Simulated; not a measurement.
**BH3F: nudged elastic band (part 1 of 2)**

- system: BH3F, multiplicity 2
- method: UKS B3LYP-D4/6-31G*

The run did not end well. It belongs to a series of runs on one base structure; here: band between the two ends.

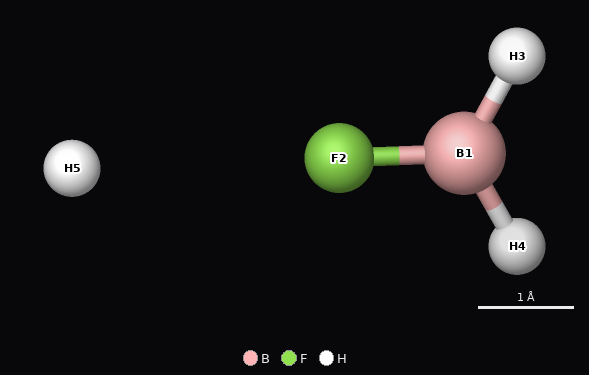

Fig. 1: The starting structure (ball-and-stick view, seen at a tilt; atoms are numbered from 1 in the order of the input). Bond lengths as drawn: B–F 1.32 Å and B–H 1.20 Å.

Input:
```yaml
crystal:
  periodic: [false, false, false]
  atoms:
    - { symbol: B, position_ang: [0.0, 0.0, -0.238461] }
    - { symbol: F, position_ang: [0.0, 0.0, 1.084899] }
    - { symbol: H, position_ang: [1.057186, 0.0, -0.798164] }
    - { symbol: H, position_ang: [-1.057186, 0.0, -0.798164] }
    - { symbol: H, position_ang: [0.0, 0.0, 3.91989] }
magnetization:
  spin_polarized: true
  initial_magnetization: 1
basis:
  gaussian: { orbitals: "6-31G*" }
hamiltonian:
  xc: b3lyp
  dispersion: d4
neb:
  order_check: false
  images: 7
  f_tol: 0.05
  max_iterations: 60
  final_atoms:
    - { symbol: B, position_ang: [0.0, 0.0, -0.6560198] }
    - { symbol: F, position_ang: [0.0, 0.0, 2.6322162] }
    - { symbol: H, position_ang: [1.068936, 0.0, -1.1863208] }
    - { symbol: H, position_ang: [-1.068936, 0.0, -1.1863208] }
    - { symbol: H, position_ang: [0.0, 0.0, 3.5664452] }
  initial_path:
    images:
      - { positions_ang: [[0.0, 0.0, -0.238461], [0.0, 0.0, 1.084899], [1.057186, 0.0, -0.798164], [-1.057186, 0.0, -0.798164], [0.0, 0.0, 3.91989]] }
      - { positions_ang: [[0.0, 0.0, -0.17884575], [0.0, 0.0, 1.20617425], [1.0505145, 0.0, -0.747373], [-1.0505145, 0.0, -0.747373], [0.0, 0.0, 3.6374175]] }
      - { positions_ang: [[0.0, 0.0, -0.1192305], [0.0, 0.0, 1.3274495], [1.043843, 0.0, -0.696582], [-1.043843, 0.0, -0.696582], [0.0, 0.0, 3.354945]] }
      - { positions_ang: [[0.0, 0.0, -0.05961525], [0.0, 0.0, 1.44872475], [1.0371715, 0.0, -0.645791], [-1.0371715, 0.0, -0.645791], [0.0, 0.0, 3.0724725]] }
      - { positions_ang: [[0.0, 0.0, 0.0], [0.0, 0.0, 1.57], [1.0305, 0.0, -0.595], [-1.0305, 0.0, -0.595], [0.0, 0.0, 2.79]] }
      - { positions_ang: [[0.0, 0.0, -0.16400495], [0.0, 0.0, 1.83555405], [1.040109, 0.0, -0.7428302], [-1.040109, 0.0, -0.7428302], [0.0, 0.0, 2.9841113]] }
      - { positions_ang: [[0.0, 0.0, -0.3280099], [0.0, 0.0, 2.1011081], [1.049718, 0.0, -0.8906604], [-1.049718, 0.0, -0.8906604], [0.0, 0.0, 3.1782226]] }
      - { positions_ang: [[0.0, 0.0, -0.49201485], [0.0, 0.0, 2.36666215], [1.059327, 0.0, -1.0384906], [-1.059327, 0.0, -1.0384906], [0.0, 0.0, 3.3723339]] }
      - { positions_ang: [[0.0, 0.0, -0.6560198], [0.0, 0.0, 2.6322162], [1.068936, 0.0, -1.1863208], [-1.068936, 0.0, -1.1863208], [0.0, 0.0, 3.5664452]] }
```

Run as:
```bash
dft run input.yaml --threads 1 --pin off --max-ram 2048MiB --backend cpu --events-out ev --progress --plain --runs-dir out
```

Output:
```
Engine: dft, x86_64-unknown-linux-gnu
Functional definition: B3LYP
  parameter a0 = 0.2
  parameter ax = 0.72
  parameter ac = 0.81
  exchange = (1 - a0 - ax)*slater_x + ax*b88_x + a0*exact_x
  correlation = (1 - ac)*vwn_rpa_c + ac*lyp_c
404 factors; integrals over basis functions are off by at most 4.9e-4 eV
mean field evaluation 1: about -3439.4530 eV, gradient 1.6e1 eV
mean field evaluation 2: about -3438.6973 eV, gradient 2.4e1 eV
mean field evaluation 4: about -3440.2600 eV, gradient 3.8e-1 eV
mean field evaluation 8: about -3440.2653 eV, gradient 1.8e-2 eV
mean field evaluation 16: about -3440.2653 eV, gradient 1.8e-5 eV
mean field -3440.26526916 eV, -126.4274167460 hartree, gradient 1.8e-5 eV, S^2 0.750005; 0 other end points of the search recorded, 0 dependent functions left out
the calculation of the forces begins
reference -3440.26548589 eV, -126.4274247109 hartree; 9, 8 occupied and 27, 28 virtual orbitals, 404 factors
404 factors; integrals over basis functions are off by at most 5.3e-4 eV
mean field evaluation 32: about -3437.6306 eV, gradient 3.3e0 eV
mean field -3438.28004601 eV, -126.3544611411 hartree, gradient 2.9e-5 eV, S^2 0.750872; 1 other end points of the search recorded, 0 dependent functions left out
[... from here on the field's lines of each further geometry are left out, up to the last ...]
NEB iter   1: max|band force component| = 5.583e0 eV/Å  barrier→ = 2.9156 eV  barrier← = 0.9222 eV  Δτ_max = 0.1990 Å  (347 SCF iters)
NEB iter   2: max|band force component| = 3.933e0 eV/Å  barrier→ = 2.7368 eV  barrier← = 0.7434 eV  Δτ_max = 0.2000 Å  (193 SCF iters)
NEB iter   3: max|band force component| = 3.515e0 eV/Å  barrier→ = 2.6823 eV  barrier← = 0.6889 eV  Δτ_max = 0.0967 Å  (189 SCF iters)
NEB iter   4: max|band force component| = 7.329e-1 eV/Å  barrier→ = 2.7272 eV  barrier← = 0.7338 eV  Δτ_max = 0.2000 Å  (179 SCF iters)
NEB iter   5: max|band force component| = 1.158e0 eV/Å  barrier→ = 2.3137 eV  barrier← = 0.3203 eV  Δτ_max = 0.1220 Å  (262 SCF iters)
NEB iter   6: max|band force component| = 1.531e0 eV/Å  barrier→ = 2.4041 eV  barrier← = 0.4106 eV  Δτ_max = 0.1275 Å  (360 SCF iters)
NEB iter   7: max|band force component| = 7.307e-1 eV/Å  barrier→ = 2.2184 eV  barrier← = 0.2250 eV  Δτ_max = 0.1334 Å  (172 SCF iters)
NEB iter   8: max|band force component| = 2.935e-1 eV/Å  barrier→ = 2.1813 eV  barrier← = 0.1879 eV  CI = image 5  Δτ_max = 0.0837 Å  (180 SCF iters)
NEB iter   9: max|band force component| = 5.253e0 eV/Å  barrier→ = 2.5080 eV  barrier← = 0.5146 eV  CI = image 3  Δτ_max = 0.1996 Å  (196 SCF iters)
NEB iter  10: max|band force component| = 4.516e0 eV/Å  barrier→ = 2.5347 eV  barrier← = 0.5413 eV  CI = image 3  Δτ_max = 0.1000 Å  (239 SCF iters)
NEB iter  11: max|band force component| = 4.674e0 eV/Å  barrier→ = 2.5113 eV  barrier← = 0.5179 eV  CI = image 3  Δτ_max = 0.2000 Å  (212 SCF iters)
NEB iter  12: max|band force component| = 3.219e0 eV/Å  barrier→ = 2.6688 eV  barrier← = 0.6753 eV  CI = image 3  Δτ_max = 0.1987 Å  (201 SCF iters)
NEB iter  13: max|band force component| = 5.501e0 eV/Å  barrier→ = 2.2212 eV  barrier← = 0.2278 eV  CI = image 3  Δτ_max = 0.0842 Å  (227 SCF iters)
NEB iter  14: max|band force component| = 9.557e-1 eV/Å  barrier→ = 2.6427 eV  barrier← = 0.6493 eV  CI = image 3  Δτ_max = 0.0987 Å  (203 SCF iters)
NEB iter  15: max|band force component| = 1.323e0 eV/Å  barrier→ = 2.5099 eV  barrier← = 0.5165 eV  CI = image 3  Δτ_max = 0.0505 Å  (190 SCF iters)
NEB iter  16: max|band force component| = 1.379e0 eV/Å  barrier→ = 2.4233 eV  barrier← = 0.4299 eV  CI = image 3  Δτ_max = 0.1024 Å  (204 SCF iters)
NEB iter  17: max|band force component| = 1.361e0 eV/Å  barrier→ = 2.2573 eV  barrier← = 0.2639 eV  CI = image 3  Δτ_max = 0.2000 Å  (208 SCF iters)
NEB iter  18: max|band force component| = 1.038e0 eV/Å  barrier→ = 2.0240 eV  barrier← = 0.0306 eV  CI = image 5  Δτ_max = 0.1000 Å  (212 SCF iters)
NEB iter  19: max|band force component| = 1.247e0 eV/Å  barrier→ = 2.0275 eV  barrier← = 0.0341 eV  CI = image 5  Δτ_max = 0.0504 Å  (205 SCF iters)
NEB iter  20: max|band force component| = 9.805e-1 eV/Å  barrier→ = 2.0131 eV  barrier← = 0.0197 eV  CI = image 5  Δτ_max = 0.0252 Å  (190 SCF iters)
NEB iter  21: max|band force component| = 9.900e-1 eV/Å  barrier→ = 1.9994 eV  barrier← = 0.0059 eV  CI = image 5  Δτ_max = 0.0507 Å  (192 SCF iters)
NEB iter  22: max|band force component| = 9.881e-1 eV/Å  barrier→ = 1.9651 eV  barrier← = -0.0284 eV  CI = image 5  Δτ_max = 0.1019 Å  (193 SCF iters)
NEB iter  23: max|band force component| = 9.539e-1 eV/Å  barrier→ = 1.9098 eV  barrier← = -0.0836 eV  CI = image 5  Δτ_max = 0.1014 Å  (194 SCF iters)
NEB iter  24: max|band force component| = 1.158e0 eV/Å  barrier→ = 1.8676 eV  barrier← = -0.1259 eV  CI = image 7  Δτ_max = 0.2000 Å  (184 SCF iters)
NEB iter  25: max|band force component| = 5.278e-1 eV/Å  barrier→ = 1.9427 eV  barrier← = -0.0507 eV  CI = image 7  Δτ_max = 0.2000 Å  (200 SCF iters)
NEB iter  26: max|band force component| = 7.252e-1 eV/Å  barrier→ = 1.9609 eV  barrier← = -0.0326 eV  CI = image 7  Δτ_max = 0.1000 Å  (194 SCF iters)
NEB iter  27: max|band force component| = 6.765e-1 eV/Å  barrier→ = 1.9532 eV  barrier← = -0.0403 eV  CI = image 7  Δτ_max = 0.2000 Å  (184 SCF iters)
NEB iter  28: max|band force component| = 2.986e0 eV/Å  barrier→ = 2.1712 eV  barrier← = 0.1777 eV  CI = image 4  Δτ_max = 0.1019 Å  (197 SCF iters)
NEB iter  29: max|band force component| = 2.328e0 eV/Å  barrier→ = 2.0142 eV  barrier← = 0.0208 eV  CI = image 4  Δτ_max = 0.2000 Å  (192 SCF iters)
NEB iter  30: max|band force component| = 1.057e0 eV/Å  barrier→ = 1.8929 eV  barrier← = -0.1005 eV  CI = image 7  Δτ_max = 0.2000 Å  (196 SCF iters)
NEB iter  31: max|band force component| = 1.555e0 eV/Å  barrier→ = 1.8669 eV  barrier← = -0.1265 eV  CI = image 7  Δτ_max = 0.1010 Å  (205 SCF iters)
NEB iter  32: max|band force component| = 6.342e-1 eV/Å  barrier→ = 1.8473 eV  barrier← = -0.1461 eV  CI = image 7  Δτ_max = 0.2000 Å  (189 SCF iters)
NEB iter  33: max|band force component| = 1.297e0 eV/Å  barrier→ = 1.8877 eV  barrier← = -0.1057 eV  CI = image 3  Δτ_max = 0.1006 Å  (194 SCF iters)
NEB iter  34: max|band force component| = 9.422e-1 eV/Å  barrier→ = 1.8205 eV  barrier← = -0.1730 eV  CI = image 7  Δτ_max = 0.2000 Å  (193 SCF iters)
NEB iter  35: max|band force component| = 1.612e0 eV/Å  barrier→ = 1.9343 eV  barrier← = -0.0591 eV  CI = image 3  Δτ_max = 0.2000 Å  (189 SCF iters)
NEB iter  36: max|band force component| = 2.425e0 eV/Å  barrier→ = 1.8394 eV  barrier← = -0.1540 eV  CI = image 7  Δτ_max = 0.2000 Å  (190 SCF iters)
NEB iter  37: max|band force component| = 2.328e0 eV/Å  barrier→ = 1.9253 eV  barrier← = -0.0682 eV  CI = image 3  Δτ_max = 0.2000 Å  (189 SCF iters)
NEB iter  38: max|band force component| = 2.431e0 eV/Å  barrier→ = 1.8475 eV  barrier← = -0.1460 eV  CI = image 7  Δτ_max = 0.2000 Å  (191 SCF iters)
NEB iter  39: max|band force component| = 2.112e0 eV/Å  barrier→ = 1.8654 eV  barrier← = -0.1280 eV  CI = image 7  Δτ_max = 0.1013 Å  (191 SCF iters)
NEB iter  40: max|band force component| = 2.363e0 eV/Å  barrier→ = 1.9127 eV  barrier← = -0.0808 eV  CI = image 7  Δτ_max = 0.1006 Å  (183 SCF iters)
NEB iter  41: max|band force component| = 2.112e0 eV/Å  barrier→ = 1.9282 eV  barrier← = -0.0652 eV  CI = image 7  Δτ_max = 0.0999 Å  (185 SCF iters)
NEB iter  42: max|band force component| = 1.926e0 eV/Å  barrier→ = 1.9502 eV  barrier← = -0.0433 eV  CI = image 7  Δτ_max = 0.1951 Å  (183 SCF iters)
NEB iter  43: max|band force component| = 1.670e0 eV/Å  barrier→ = 1.9817 eV  barrier← = -0.0118 eV  CI = image 7  Δτ_max = 0.2000 Å  (188 SCF iters)
NEB iter  44: max|band force component| = 1.440e1 eV/Å  barrier→ = 2.9715 eV  barrier← = 0.9780 eV  CI = image 5  Δτ_max = 0.1012 Å  (194 SCF iters)
NEB iter  45: max|band force component| = 7.209e0 eV/Å  barrier→ = 1.9771 eV  barrier← = -0.0163 eV  CI = image 7  Δτ_max = 0.2000 Å  (182 SCF iters)
NEB iter  46: max|band force component| = 3.104e0 eV/Å  barrier→ = 1.9882 eV  barrier← = -0.0052 eV  CI = image 7  Δτ_max = 0.1910 Å  (185 SCF iters)
NEB iter  47: max|band force component| = 1.751e0 eV/Å  barrier→ = 1.9920 eV  barrier← = -0.0014 eV  CI = image 7  Δτ_max = 0.1381 Å  (180 SCF iters)
NEB iter  48: max|band force component| = 3.201e-1 eV/Å  barrier→ = 1.9927 eV  barrier← = -0.0007 eV  CI = image 7  Δτ_max = 0.1446 Å  (181 SCF iters)
NEB iter  49: max|band force component| = 8.038e-1 eV/Å  barrier→ = 1.9928 eV  barrier← = -0.0006 eV  CI = image 7  Δτ_max = 0.0690 Å  (174 SCF iters)
NEB iter  50: max|band force component| = 5.683e-1 eV/Å  barrier→ = 1.9932 eV  barrier← = -0.0002 eV  CI = image 7  Δτ_max = 0.0701 Å  (176 SCF iters)
NEB iter  51: max|band force component| = 6.419e-1 eV/Å  barrier→ = 1.9932 eV  barrier← = -0.0003 eV  CI = image 7  Δτ_max = 0.0346 Å  (180 SCF iters)
NEB iter  52: max|band force component| = 3.479e-1 eV/Å  barrier→ = 1.9932 eV  barrier← = -0.0003 eV  CI = image 7  Δτ_max = 0.0346 Å  (175 SCF iters)
NEB iter  53: max|band force component| = 5.448e-1 eV/Å  barrier→ = 1.9932 eV  barrier← = -0.0003 eV  CI = image 7  Δτ_max = 0.0173 Å  (163 SCF iters)
NEB iter  54: max|band force component| = 1.269e-1 eV/Å  barrier→ = 1.9931 eV  barrier← = -0.0003 eV  CI = image 7  Δτ_max = 0.0346 Å  (154 SCF iters)
NEB iter  55: max|band force component| = 1.059e-1 eV/Å  barrier→ = 1.9932 eV  barrier← = -0.0002 eV  CI = image 7  Δτ_max = 0.0340 Å  (173 SCF iters)
NEB iter  56: max|band force component| = 1.102e-1 eV/Å  barrier→ = 1.9932 eV  barrier← = -0.0003 eV  CI = image 7  Δτ_max = 0.0348 Å  (165 SCF iters)
NEB iter  57: max|band force component| = 1.127e-1 eV/Å  barrier→ = 1.9932 eV  barrier← = -0.0003 eV  CI = image 7  Δτ_max = 0.0685 Å  (162 SCF iters)
NEB iter  58: max|band force component| = 1.264e-1 eV/Å  barrier→ = 1.9931 eV  barrier← = -0.0003 eV  CI = image 7  Δτ_max = 0.0691 Å  (167 SCF iters)
NEB iter  59: max|band force component| = 3.103e-1 eV/Å  barrier→ = 1.9932 eV  barrier← = -0.0002 eV  CI = image 7  Δτ_max = 0.0349 Å  (170 SCF iters)
the calculation of the forces begins
reference -3438.43723746 eV, -126.3602378203 hartree; 9, 8 occupied and 27, 28 virtual orbitals, 404 factors
these checks for a lower state are left out or cut short: starts, cluster_reference, orbital_swaps, neighbouring_geometries, increment
404 factors; integrals over basis functions are off by at most 5.3e-4 eV
mean field -3438.28090452 eV, -126.3544926906 hartree, gradient 1.8e-5 eV, S^2 0.750867; 0 other end points of the search recorded, 0 dependent functions left out
the calculation of the forces begins
reference -3438.28109513 eV, -126.3544996955 hartree; 9, 8 occupied and 27, 28 virtual orbitals, 404 factors
NEB iter  60: max|band force component| = 2.550e-1 eV/Å  barrier→ = 1.9932 eV  barrier← = -0.0003 eV  CI = image 7  Δτ_max = 0.0347 Å  (171 SCF iters)
```

Cost: the B3LYP-D4/6-31G* path search behind this (5 atoms in its input) lasted 3.4 min of wall time on one thread of Intel Xeon 6975P-C (Granite Rapids), with a peak memory of 0.11 GiB. The host was shared, and the program was a development build.
